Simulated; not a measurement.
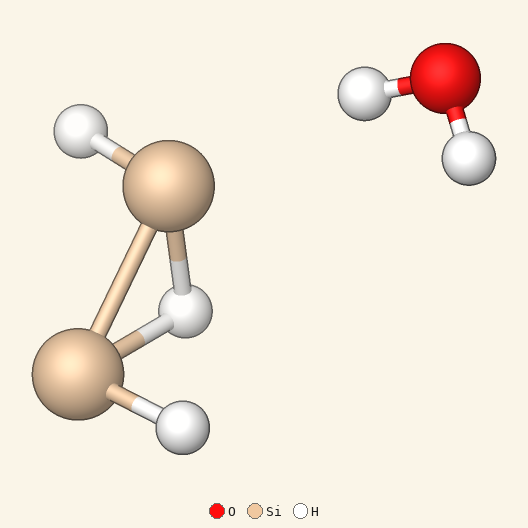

State: charge −1, singlet. The computed structure is the end point of a PBE0-D4/def2-TZVPD optimisation. No frequency run is at hand to confirm it as a minimum. Level of theory: RKS B3LYP-D4/def2-TZVPPD.

Estimate the dispersion correction.

−26.1 kJ/mol.

Cost: a run of the B3LYP-D4/def2-TZVPPD calculation behind this (8 atoms in its input) took 4.6 s of wall time on 2 threads of Intel Xeon Platinum 8259CL. The host was shared, so the time is rough. The program was a development build.
